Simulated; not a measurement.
# Mg2Cu: one candidate structure, part 2 of 3

Aim: relax Mg2Cu from this start, TbCd2 type (P6/mmm, No. 191), and see where it ends.

DFT PBE, scalar-relativistic, plane waves, PAW.

### Step 3. Relaxing cell and atoms

input.yaml

```yaml
crystal:
  lattice:
    - [4.4357570995, 0.0, 0.0]
    - [-2.2178785498, 3.8414783332, 0.0]
    - [0.0, 0.0, 3.1199527452]
  atoms:
    - { symbol: Mg, position: [0.3333333333, 0.6666666667, 0.5] }
    - { symbol: Mg, position: [0.6666666667, 0.3333333333, 0.5] }
    - { symbol: Cu, position: [0.0, 0.0, 0.0] }
basis:
  ecutwfc: 420
kpoints:
  mp_grid: { grid: [12, 12, 14] }
hamiltonian:
  xc: pbe
scf:
  occupations: { method: gaussian, width: 0.1 }
output:
  forces: true
  stress: true
  eigenvalues: true
relax:
  adjacent_minimum: "off"
  f_tol: 0.01
  max_steps: 80
  cell: { stress_tol: 0.05 }
```

The run is started by

```sh
$ dft run input.yaml --threads 1 --pin off --max-ram 2560MiB --backend cpu --events-out ev --progress --plain --runs-dir out
```

Log:

```text
Warning: RAYON_NUM_THREADS=1 ignored (pool sized by the plan → 1); use --threads N
Engine: dft, x86_64-unknown-linux-gnu
Pseudopotentials: kind: paw
Pseudopotential: Mg, paw, valence charge 10, recommended cutoff 420 eV (normal), Mg.paw
Pseudopotential: Cu, paw, valence charge 19, recommended cutoff 420 eV (normal), Cu.paw
Functional definition: PBE
  parameter kappa = 0.804
  parameter beta = 0.06672455060314922
  exchange = pbe_x(kappa = kappa, mu = beta*pi^2/3)
  correlation = pbe_c(beta = beta)
Crystal: 3 atoms, lattice volume = 53.164 Å³
Basis set: ecut = 420 eV, 1037 PW (Γ), exchange–correlation on 60×60×48 points (8 copies of the dense FFT grid, shifted against one another)
Bands: 24, of which v1, the nominal top of the filled ones, is band 20 counted from 1 (19 counted from 0)
Symmetry: 24 space group operations
Space group: P6/mmm (ITA 191), of the structure as read, at distance tolerance 3.8e-5 Å
k-points: 152 of 2016
Non-local potential: Mg, projectors of the file, l = 0: 3, l = 1: 2, l = 2: 1
Non-local potential: Cu, projectors of the file, l = 0: 3, l = 1: 2, l = 2: 3, l = 3: 1
PAW form: soft (Blöchl's): semilocal exchange-correlation on the pseudo side does not see the compensation charge
PAW one-centre angular grid: Mg, 110 points (default); XC on 64 Gauss nodes
PAW one-centre angular grid: Cu, 590 points (default); XC on 64 Gauss nodes
Initial density: superposition of atomic densities (neutral atoms: chi_scale 0, normalization atom), corrected by the library's trained network
Initial wavefunctions: pseudopotential atomic-orbital guess
Functional: x = pbe(κ = 0.804, μ = 0.2195149727645171), c = pbe(β = 0.06672455060314922)
SCF iter   1: F=—  HF=-10471.952029 eV  |F-HF|=—  |Δ(HF+E_count)|=         —  Δρ=4.04e-3  dr2=6.85e-3  ethr=1.77e-3  ⟨swp⟩=5.5  Hψ=14510  notcnv=0
preconditioner: auto → none  [metal: Δε(μ)=0.021 eV  Ē_g=6.819 eV  σ=0.100 eV  W_gap=0.12  n_scr=8 (ndim 8)  ℏωp=19.7 eV  f_vac=0.000  D(μ)=1.17/eV (n_scr^D=6)  sad-step TF]
SCF iter   2: F=—  HF=-10471.952036 eV  |F-HF|=—  |Δ(HF+E_count)|=   7.18e-6  Δρ=1.59e-3  dr2=1.58e-3  ethr=1.76e-5  ⟨swp⟩=2.0  Hψ=5859  notcnv=0
SCF iter   3: F=—  HF=-10471.951665 eV  |F-HF|=—  |Δ(HF+E_count)|=   3.71e-4  Δρ=8.36e-4  dr2=2.35e-4  ethr=4.06e-6  ⟨swp⟩=2.3  Hψ=5039  notcnv=0
SCF iter   4: F=—  HF=-10471.951610 eV  |F-HF|=—  |Δ(HF+E_count)|=   5.54e-5  Δρ=1.00e-4  dr2=3.05e-6  ethr=6.03e-7  ⟨swp⟩=2.1  Hψ=4967  notcnv=0
SCF iter   5: F=—  HF=-10471.951627 eV  |F-HF|=—  |Δ(HF+E_count)|=   1.76e-5  Δρ=1.18e-5  dr2=8.72e-8  ethr=7.83e-9  ⟨swp⟩=2.0  Hψ=5370  notcnv=0
SCF iter   6: F=-10471.951627 eV  HF=-10471.951627 eV  |F-HF|=2.41e-9  |Δ(HF+E_count)|=   3.23e-8  Δρ=2.35e-6  dr2=1.21e-9  ethr=2.24e-10  ⟨swp⟩=3.3  Hψ=14308  notcnv=0
SCF 1 converged in 6 iterations: F = -10471.951627 eV  dr2 = 1.21e-9
relax step   1: F+E_penalty+E_count = -10471.95162742 eV  Δ(F+E_penalty+E_count) = +0.000e0 eV  max|allowed force component| = 4.240e-18 eV/Å  Δτ_max = 0.0000 Å  P = +1.713 GPa  Ω = 53.164 Å³  (6 SCF iters, dr2 threshold 1.00e-7 eV, accepted)
Crystal: 3 atoms, lattice volume = 52.927 Å³
Basis set: ecut = 420 eV, 1023 PW (Γ), exchange–correlation on 60×60×48 points (8 copies of the dense FFT grid, shifted against one another)
Initial density: handed on by an earlier stage of this run
Initial wavefunctions: those handed on with the density
iter 1 solved again at ethr=1.37e-5 eV; its pass at ethr=3.10e-3 eV (dr2=5.36e-3 eV) is discarded
SCF iter   1: F=—  HF=-10472.220084 eV  |F-HF|=—  |Δ(HF+E_count)|=         —  Δρ=3.74e-3  dr2=5.38e-3  ethr=1.37e-5  ⟨swp⟩=1.2  Hψ=22379  notcnv=0
preconditioner: auto → none  [metal: Δε(μ)=0.008 eV  Ē_g=6.882 eV  σ=0.100 eV  W_gap=0.04  n_scr=8 (ndim 8)  ℏωp=19.8 eV  f_vac=0.000  D(μ)=1.17/eV (n_scr^D=6)]
SCF iter   2: F=—  HF=-10472.219285 eV  |F-HF|=—  |Δ(HF+E_count)|=   8.00e-4  Δρ=1.09e-3  dr2=2.80e-4  ethr=1.37e-5  ⟨swp⟩=2.0  Hψ=4301  notcnv=0
SCF iter   3: F=—  HF=-10472.219251 eV  |F-HF|=—  |Δ(HF+E_count)|=   3.38e-5  Δρ=4.63e-4  dr2=6.68e-5  ethr=7.17e-7  ⟨swp⟩=2.0  Hψ=6434  notcnv=0
SCF iter   4: F=—  HF=-10472.219250 eV  |F-HF|=—  |Δ(HF+E_count)|=   1.06e-6  Δρ=8.96e-5  dr2=1.82e-6  ethr=1.71e-7  ⟨swp⟩=2.0  Hψ=4558  notcnv=0
iter 5 did not close the SCF: its close was put off for the readings that it lacked (scf_convergence_deferred on its scf_iter line)
SCF iter   5: F=-10472.219251 eV  HF=-10472.219251 eV  |F-HF|=1.15e-8  |Δ(HF+E_count)|=   1.11e-6  Δρ=1.70e-5  dr2=5.75e-8  ethr=4.67e-9  ⟨swp⟩=2.0  Hψ=4890  notcnv=0
SCF iter   6: F=-10472.219251 eV  HF=-10472.219251 eV  |F-HF|=4.07e-9  |Δ(HF+E_count)|=   3.90e-8  Δρ=3.47e-6  dr2=2.85e-9  ethr=1.47e-10  ⟨swp⟩=2.6  Hψ=14327  notcnv=0
SCF 2 converged in 6 iterations: F = -10472.219251 eV  dr2 = 2.85e-9
relax step   2: F+E_penalty+E_count = -10472.21925098 eV  Δ(F+E_penalty+E_count) = -2.676e-1 eV  max|allowed force component| = 4.048e-18 eV/Å  Δτ_max = 0.0000 Å  P = +0.548 GPa  Ω = 52.927 Å³  energy of the carried Pulay correction = +4.249e-5 eV  (6 SCF iters, dr2 threshold 3.00e-7 eV, accepted)
Crystal: 3 atoms, lattice volume = 52.038 Å³
Basis set: ecut = 420 eV, 987 PW (Γ), exchange–correlation on 60×60×48 points (8 copies of the dense FFT grid, shifted against one another)
iter 1 solved again at ethr=5.39e-5 eV; its pass at ethr=3.10e-3 eV (dr2=2.10e-2 eV) is discarded
SCF iter   1: F=—  HF=-10472.350995 eV  |F-HF|=—  |Δ(HF+E_count)|=         —  Δρ=7.27e-3  dr2=2.10e-2  ethr=5.39e-5  ⟨swp⟩=2.0  Hψ=23310  notcnv=0
preconditioner: auto → none  [metal: Δε(μ)=0.017 eV  Ē_g=6.923 eV  σ=0.100 eV  W_gap=0.10  n_scr=8 (ndim 8)  ℏωp=19.9 eV  f_vac=0.000  D(μ)=0.90/eV (n_scr^D=6)]
SCF iter   2: F=—  HF=-10472.348113 eV  |F-HF|=—  |Δ(HF+E_count)|=   2.88e-3  Δρ=1.07e-3  dr2=3.86e-4  ethr=5.39e-5  ⟨swp⟩=2.0  Hψ=4440  notcnv=0
SCF iter   3: F=—  HF=-10472.347893 eV  |F-HF|=—  |Δ(HF+E_count)|=   2.20e-4  Δρ=7.11e-4  dr2=1.81e-4  ethr=9.91e-7  ⟨swp⟩=2.0  Hψ=6591  notcnv=0
SCF iter   4: F=—  HF=-10472.347841 eV  |F-HF|=—  |Δ(HF+E_count)|=   5.14e-5  Δρ=9.48e-5  dr2=1.74e-6  ethr=4.64e-7  ⟨swp⟩=2.0  Hψ=4329  notcnv=0
SCF iter   5: F=—  HF=-10472.347844 eV  |F-HF|=—  |Δ(HF+E_count)|=   2.75e-6  Δρ=3.53e-5  dr2=3.64e-7  ethr=4.47e-9  ⟨swp⟩=2.0  Hψ=6611  notcnv=0
SCF iter   6: F=-10472.347844 eV  HF=-10472.347844 eV  |F-HF|=9.23e-8  |Δ(HF+E_count)|=   2.06e-8  Δρ=1.61e-5  dr2=8.42e-8  ethr=7.69e-10  ⟨swp⟩=6.5  Hψ=17508  notcnv=0
SCF 3 converged in 6 iterations: F = -10472.347844 eV  dr2 = 8.42e-8
relax step   3: F+E_penalty+E_count = -10472.34784390 eV  Δ(F+E_penalty+E_count) = -1.286e-1 eV  max|allowed force component| = 7.999e-18 eV/Å  Δτ_max = 0.0000 Å  P = +0.853 GPa  Ω = 52.038 Å³  energy of the carried Pulay correction = +1.782e-4 eV  (6 SCF iters, dr2 threshold 3.00e-7 eV, accepted)
Crystal: 3 atoms, lattice volume = 52.446 Å³
iter 1 solved again at ethr=9.31e-6 eV; its pass at ethr=3.10e-3 eV (dr2=3.63e-3 eV) is discarded
SCF iter   1: F=—  HF=-10472.355222 eV  |F-HF|=—  |Δ(HF+E_count)|=         —  Δρ=2.94e-3  dr2=3.79e-3  ethr=9.31e-6  ⟨swp⟩=2.0  Hψ=22648  notcnv=0
preconditioner: auto → none  [metal: Δε(μ)=0.051 eV  Ē_g=6.978 eV  σ=0.100 eV  W_gap=0.27  n_scr=8 (ndim 8)  ℏωp=19.9 eV  f_vac=0.000  D(μ)=0.89/eV (n_scr^D=6)]
SCF iter   2: F=—  HF=-10472.354682 eV  |F-HF|=—  |Δ(HF+E_count)|=   5.40e-4  Δρ=3.43e-4  dr2=7.39e-5  ethr=9.31e-6  ⟨swp⟩=2.0  Hψ=4363  notcnv=0
SCF iter   3: F=—  HF=-10472.354603 eV  |F-HF|=—  |Δ(HF+E_count)|=   7.90e-5  Δρ=1.93e-4  dr2=1.36e-5  ethr=1.90e-7  ⟨swp⟩=2.0  Hψ=4834  notcnv=0
SCF iter   4: F=—  HF=-10472.354603 eV  |F-HF|=—  |Δ(HF+E_count)|=   4.29e-7  Δρ=4.30e-5  dr2=3.97e-7  ethr=3.50e-8  ⟨swp⟩=2.3  Hψ=5087  notcnv=0
iter 5 did not close the SCF: its close was put off for the readings that it lacked (scf_convergence_deferred on its scf_iter line)
SCF iter   5: F=-10472.354603 eV  HF=-10472.354603 eV  |F-HF|=9.71e-9  |Δ(HF+E_count)|=   3.80e-7  Δρ=1.02e-5  dr2=2.81e-8  ethr=1.02e-9  ⟨swp⟩=2.0  Hψ=6403  notcnv=0
SCF iter   6: F=-10472.354603 eV  HF=-10472.354603 eV  |F-HF|=4.40e-9  |Δ(HF+E_count)|=   3.19e-9  Δρ=3.66e-6  dr2=3.61e-9  ethr=7.21e-11  ⟨swp⟩=2.7  Hψ=14458  notcnv=0
SCF 4 converged in 6 iterations: F = -10472.354603 eV  dr2 = 3.61e-9
relax step   4: F+E_penalty+E_count = -10472.35460297 eV  Δ(F+E_penalty+E_count) = -6.759e-3 eV  max|allowed force component| = 9.445e-18 eV/Å  Δτ_max = 0.0000 Å  P = +0.407 GPa  Ω = 52.446 Å³  energy of the carried Pulay correction = +1.219e-4 eV  (6 SCF iters, dr2 threshold 3.00e-7 eV, accepted)
Crystal: 3 atoms, lattice volume = 52.788 Å³
Basis set: ecut = 420 eV, 1035 PW (Γ), exchange–correlation on 60×60×48 points (8 copies of the dense FFT grid, shifted against one another)
iter 1 solved again at ethr=7.44e-6 eV; its pass at ethr=3.10e-3 eV (dr2=2.90e-3 eV) is discarded
SCF iter   1: F=—  HF=-10472.355954 eV  |F-HF|=—  |Δ(HF+E_count)|=         —  Δρ=2.49e-3  dr2=2.75e-3  ethr=7.44e-6  ⟨swp⟩=2.0  Hψ=18823  notcnv=0
preconditioner: auto → none  [metal: Δε(μ)=0.008 eV  Ē_g=6.939 eV  σ=0.100 eV  W_gap=0.05  n_scr=8 (ndim 8)  ℏωp=19.8 eV  f_vac=0.000  D(μ)=0.91/eV (n_scr^D=6)]
SCF iter   2: F=—  HF=-10472.355562 eV  |F-HF|=—  |Δ(HF+E_count)|=   3.92e-4  Δρ=2.07e-4  dr2=4.03e-5  ethr=7.04e-6  ⟨swp⟩=2.0  Hψ=4359  notcnv=0
SCF iter   3: F=—  HF=-10472.355485 eV  |F-HF|=—  |Δ(HF+E_count)|=   7.63e-5  Δρ=1.47e-4  dr2=1.09e-5  ethr=1.03e-7  ⟨swp⟩=2.3  Hψ=5606  notcnv=0
iter 4 did not close the SCF: its close was put off for the readings that it lacked (scf_convergence_deferred on its scf_iter line)
SCF iter   4: F=-10472.355484 eV  HF=-10472.355484 eV  |F-HF|=6.66e-8  |Δ(HF+E_count)|=   1.43e-6  Δρ=2.46e-5  dr2=1.54e-7  ethr=2.79e-8  ⟨swp⟩=1.9  Hψ=4091  notcnv=0
iter 5 did not close the SCF: its close was put off for the readings that it lacked (scf_convergence_deferred on its scf_iter line)
SCF iter   5: F=-10472.355484 eV  HF=-10472.355484 eV  |F-HF|=7.66e-9  |Δ(HF+E_count)|=   1.54e-7  Δρ=1.03e-5  dr2=2.82e-8  ethr=3.96e-10  ⟨swp⟩=2.3  Hψ=6690  notcnv=0
SCF iter   6: F=-10472.355484 eV  HF=-10472.355484 eV  |F-HF|=1.06e-8  |Δ(HF+E_count)|=   6.95e-9  Δρ=4.99e-6  dr2=9.34e-9  ethr=7.23e-11  ⟨swp⟩=3.0  Hψ=14240  notcnv=0
SCF 5 converged in 6 iterations: F = -10472.355484 eV  dr2 = 9.34e-9
relax step   5: F+E_penalty+E_count = -10472.35548417 eV  Δ(F+E_penalty+E_count) = -8.812e-4 eV  max|allowed force component| = 7.035e-18 eV/Å  Δτ_max = 0.0000 Å  P = +0.064 GPa  Ω = 52.788 Å³  energy of the carried Pulay correction = +7.249e-5 eV  (6 SCF iters, dr2 threshold 3.00e-7 eV, accepted)
Crystal: 3 atoms, lattice volume = 52.852 Å³
iter 1 solved again at ethr=2.61e-7 eV; its pass at ethr=3.10e-3 eV (dr2=1.02e-4 eV) is discarded
SCF iter   1: F=—  HF=-10472.355567 eV  |F-HF|=—  |Δ(HF+E_count)|=         —  Δρ=4.65e-4  dr2=9.62e-5  ethr=2.61e-7  ⟨swp⟩=2.0  Hψ=18770  notcnv=0
preconditioner: auto → none  [metal: Δε(μ)=0.007 eV  Ē_g=6.911 eV  σ=0.100 eV  W_gap=0.04  n_scr=8 (ndim 8)  ℏωp=19.8 eV  f_vac=0.000  D(μ)=0.91/eV (n_scr^D=6)]
SCF iter   2: F=—  HF=-10472.355498 eV  |F-HF|=—  |Δ(HF+E_count)|=   6.85e-5  Δρ=3.87e-5  dr2=1.59e-6  ethr=2.47e-7  ⟨swp⟩=2.0  Hψ=4348  notcnv=0
SCF iter   3: F=—  HF=-10472.355494 eV  |F-HF|=—  |Δ(HF+E_count)|=   4.74e-6  Δρ=2.72e-5  dr2=3.73e-7  ethr=4.09e-9  ⟨swp⟩=2.1  Hψ=5157  notcnv=0
iter 4 did not close the SCF: its close was put off for the readings that it lacked (scf_convergence_deferred on its scf_iter line)
SCF iter   4: F=-10472.355493 eV  HF=-10472.355493 eV  |F-HF|=1.55e-9  |Δ(HF+E_count)|=   4.78e-8  Δρ=4.54e-6  dr2=5.79e-9  ethr=9.57e-10  ⟨swp⟩=1.9  Hψ=3990  notcnv=0
iter 5 did not close the SCF: its close was put off for the readings that it lacked (scf_convergence_deferred on its scf_iter line)
SCF iter   5: F=-10472.355493 eV  HF=-10472.355493 eV  |F-HF|=9.88e-10  |Δ(HF+E_count)|=   5.86e-9  Δρ=2.39e-6  dr2=1.68e-9  ethr=1.48e-11  ⟨swp⟩=2.3  Hψ=6672  notcnv=0
SCF iter   6: F=-10472.355493 eV  HF=-10472.355493 eV  |F-HF|=5.84e-10  |Δ(HF+E_count)|=  1.51e-10  Δρ=1.14e-6  dr2=4.66e-10  ethr=4.31e-12  ⟨swp⟩=2.8  Hψ=13172  notcnv=0
SCF 6 converged in 6 iterations: F = -10472.355493 eV  dr2 = 4.66e-10
relax step   6: F+E_penalty+E_count = -10472.35549349 eV  Δ(F+E_penalty+E_count) = -9.319e-6 eV  max|allowed force component| = 3.566e-18 eV/Å  Δτ_max = 0.0000 Å  P = +0.001 GPa  Ω = 52.852 Å³  energy of the carried Pulay correction = +6.334e-5 eV  (6 SCF iters, dr2 threshold 4.06e-8 eV, accepted)
Basis set: ecut = 420 eV, 1035 PW (Γ), exchange–correlation on 64×64×40 points (8 copies of the dense FFT grid, shifted against one another)
Initial wavefunctions: pseudopotential atomic-orbital guess (no wavefunctions were taken with the density)
iter 1 solved again at ethr=2.55e-8 eV; its pass at ethr=3.10e-3 eV (dr2=9.95e-6 eV) is discarded
SCF iter   1: F=—  HF=-10472.354374 eV  |F-HF|=—  |Δ(HF+E_count)|=         —  Δρ=7.69e-4  dr2=8.10e-6  ethr=2.55e-8  ⟨swp⟩=3.3  Hψ=24886  notcnv=0
preconditioner: auto → none  [metal: Δε(μ)=0.007 eV  Ē_g=6.906 eV  σ=0.100 eV  W_gap=0.04  n_scr=8 (ndim 8)  ℏωp=19.8 eV  f_vac=0.000  D(μ)=0.91/eV (n_scr^D=6)]
SCF iter   2: F=—  HF=-10472.355138 eV  |F-HF|=—  |Δ(HF+E_count)|=   7.63e-4  Δρ=3.94e-4  dr2=3.76e-6  ethr=2.08e-8  ⟨swp⟩=2.0  Hψ=4520  notcnv=0
SCF iter   3: F=—  HF=-10472.355396 eV  |F-HF|=—  |Δ(HF+E_count)|=   2.58e-4  Δρ=7.69e-5  dr2=1.19e-6  ethr=9.64e-9  ⟨swp⟩=2.0  Hψ=4543  notcnv=0
SCF iter   4: F=—  HF=-10472.355399 eV  |F-HF|=—  |Δ(HF+E_count)|=   2.97e-6  Δρ=1.53e-5  dr2=7.18e-9  ethr=3.06e-9  ⟨swp⟩=2.0  Hψ=5769  notcnv=0
SCF iter   5: F=—  HF=-10472.355399 eV  |F-HF|=—  |Δ(HF+E_count)|=   3.90e-7  Δρ=2.60e-6  dr2=4.94e-10  ethr=1.84e-11  ⟨swp⟩=2.0  Hψ=4768  notcnv=0
SCF iter   6: F=—  HF=-10472.355399 eV  |F-HF|=—  |Δ(HF+E_count)|=   1.07e-8  Δρ=2.30e-7  dr2=3.17e-11  ethr=1.27e-12  ⟨swp⟩=2.0  Hψ=4777  notcnv=0
SCF iter   7: F=-10472.355399 eV  HF=-10472.355399 eV  |F-HF|=0.00e0  |Δ(HF+E_count)|=  3.64e-12  Δρ=2.68e-8  dr2=9.38e-14  ethr=1.00e-12  ⟨swp⟩=5.0  Hψ=14969  notcnv=0
SCF 7 converged in 7 iterations: F = -10472.355399 eV  dr2 = 9.38e-14
relax step   7: F+E_penalty+E_count = -10472.35539896 eV  Δ(F+E_penalty+E_count) = +9.452e-5 eV  max|allowed force component| = 5.011e-18 eV/Å  Δτ_max = 0.0000 Å  P = +0.016 GPa  Ω = 52.852 Å³  stress off target by 2.27e-2 GPa  SCF on the basis re-selected at this cell (its energy is not comparable with the rows above)  (7 SCF iters)
basis re-selected at this cell: Δ(F+E_penalty+E_count) = +9.452e-5 eV, ΔP = +0.014 GPa vs the last step (what re-selecting the basis moved, of the pressure what is left beyond the Pulay correction that the steps carried, after the strain that the cell walked since its last selection, with what the two solves' SCF thresholds leave and, on support functions, any second-order correction that the steps lacked; it is no measure of the basis error at this ecutwfc). The dense FFT grid was sized anew with the basis: this SCF ran on 32×32×20 points, the steps before it on 30×30×24, so part of this shift can come from that change (see relax.cell in the input reference). This SCF's stress stands 2.27e-2 GPa from its target on what of the cell is left free (relax.cell.stress_tol is 5.00e-2 GPa) and its largest allowed force component is 5.01e-18 eV/Å (relax.f_tol is 1.00e-2 eV/Å): within both
SCF converged after 7 iterations
Free energy (F): -10472.355399 eV
Harris-Foulkes:  -10472.355399 eV  (|F-HF|=0.00e0)
Internal energy: -10472.350837 eV  (E = F + TS)
E sigma→0 (E₀):  -10472.353118 eV
Entropy (-TS):   -0.004562 eV (-1.521 meV/atom)
Fermi energy:    8.798355 eV
--- Per-component energies (eV) ---
  E_band       = -1163.124484
  E_kinetic    = 449.510402
  E_local      = -8212.464249  (includes V_loc(G=0)·N_el)
  E_nonlocal   = 581.896445
  E_hartree    = 3357.844371
  E_xc         = -146.351115
  E_vxc        = -188.767381  (∫ρ·V_xc dr)
  E_paw        = -2248.327869  (= ΣΔE_a)
  E_vpaw       = -508.988713  (= ΣTr[D̂ρ^β])
  E_aug_tail   = 0.000270  (compensation charges beyond the density's cutoff)
  E_ewald      = -4254.459092
  E_smearing   = -0.004562  (= −TS)
  E_closure    = -0.000000  (closes the sum)
  Σ components = -10472.355399   (vs F -10472.355399, Δ=0.00e0)
--- Forces (eV/Å), atoms counted from 1 ---
  atom   1  Mg    -0.00000000    -0.00000000     0.00000000
  atom   2  Mg     0.00000000     0.00000000     0.00000000
  atom   3  Cu     0.00000000    -0.00000000     0.00000000
  max |Σ_I F_I| component: 5.78e-19 eV/Å
--- Stress (GPa, compression-positive) ---
        0.022723      -0.000000       0.000000
       -0.000000       0.022723       0.000000
        0.000000       0.000000       0.002036
  P = ⅓ Tr σ = 0.0158 GPa (0.158 kbar)
--- Band table (eV; the first three rows and the last of 152) ---
  k-point 0: bands = ["-103.8623", "-67.1619", "-67.1472", "-61.2484", "-61.2484", "-61.1825", "-33.9416", "-33.9416", "-33.8803", "-33.8743", "-33.8743", "-33.8671", "0.9780", "5.4723", "5.6398", "5.6398", "6.4007", "6.4007", "9.5661", "9.5661", "10.3493", "10.3493", "11.2736", "11.5535"]
  k-point 1: bands = ["-103.8623", "-67.1616", "-67.1469", "-61.2484", "-61.2484", "-61.1834", "-33.9412", "-33.9412", "-33.8838", "-33.8740", "-33.8740", "-33.8704", "1.0780", "5.5173", "5.6578", "5.6578", "6.3471", "6.3471", "9.7057", "9.7057", "10.4157", "10.4157", "11.3632", "11.6183"]
  k-point 2: bands = ["-103.8621", "-67.1607", "-67.1461", "-61.2482", "-61.2482", "-61.1859", "-33.9401", "-33.9401", "-33.8936", "-33.8795", "-33.8731", "-33.8731", "1.3764", "5.6436", "5.7080", "5.7080", "6.2117", "6.2117", "10.1002", "10.1002", "10.6179", "10.6179", "11.6269", "11.8021"]
  k-point 151: bands = ["-103.8612", "-67.1486", "-67.1486", "-61.2470", "-61.2470", "-61.2005", "-33.9416", "-33.9416", "-33.9414", "-33.9012", "-33.9012", "-33.8608", "5.4215", "5.4215", "5.9873", "5.9873", "6.2321", "8.3597", "8.4669", "8.4669", "9.4541", "10.1842", "10.1842", "16.1606"]
--- Relaxed structure (6 steps of the walk, 6 accepted, 1 SCFs on fresh bases) ---
  F+E_penalty+E_count = -10472.35539896 eV   max|allowed force component| = 5.011e-18 eV/Å   (the final SCF, on the basis selected at the relaxed cell)
  cell:  # Å, volume = 52.8522 Å³
    - [4.668863214190184, 3.038469349445291e-11, 0.0]
    - [-2.334431607121406, 4.043354150268174, 0.0]
    - [0.0, 0.0, 2.7996890722918852]
  atoms:
    - { symbol: Mg, position: [0.33333333333333337, 0.6666666666666667, 0.5] }
    - { symbol: Mg, position: [0.6666666666666667, 0.3333333333333333, 0.5] }
    - { symbol: Cu, position: [3.15889075841575e-36, 2.802692722920982e-35, 0.0] }
```

It took 35 s on 1 thread of Intel Xeon 6975P-C (Granite Rapids), shared host; peak memory 0.47 GiB.

The steps of the relaxation:

| step | energy from step 1 (eV/cell) | largest force component (eV/Å) | pressure (GPa) | volume (Å³) |
| --- | --- | --- | --- | --- |
| 1 | 0.0000 | 0.0000 | 1.71 | 53.16 |
| 2 | -0.2676 | 0.0000 | 0.55 | 52.93 |
| 3 | -0.3962 | 0.0000 | 0.85 | 52.04 |
| 4 | -0.4030 | 0.0000 | 0.41 | 52.45 |
| 5 | -0.4039 | 0.0000 | 0.06 | 52.79 |
| 6 | -0.4039 | 0.0000 | 0.00 | 52.85 |
| 7 | -0.4038 | 0.0000 | 0.02 | 52.85 |

Step 1 is the start. Step 7 repeats the geometry before it on a plane-wave basis chosen anew for that cell, so its energy need not be comparable with the rows above.

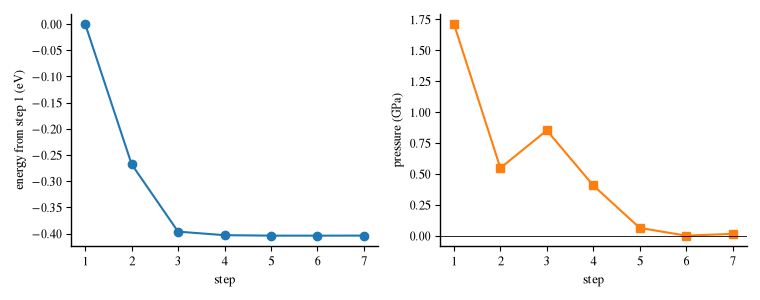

Energy and pressure along the relaxation.

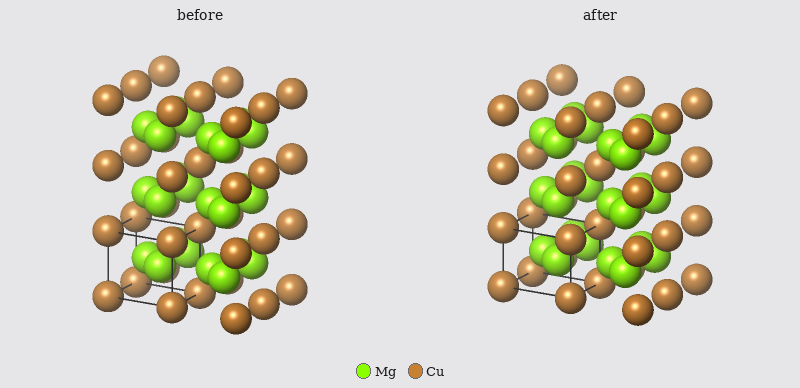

The structure before (left) and after (right) the relaxation, drawn at the same scale.

|  | before | after | change |
| --- | --- | --- | --- |
| a (Å) | 4.436 | 4.669 | +5.3 % |
| b (Å) | 4.436 | 4.669 | +5.3 % |
| c (Å) | 3.120 | 2.800 | -10.3 % |
| volume (Å³/atom) | 17.72 | 17.62 | -0.6 % |
| shortest distance (Å) | 2.561 | 2.696 | +5.3 % |
| space group (0.01 Å) | P6/mmm | P6/mmm | same |

The run keeps the 24 symmetry operations of the start, so it could not have lowered the symmetry.

(Continued in part 3 of 3.)
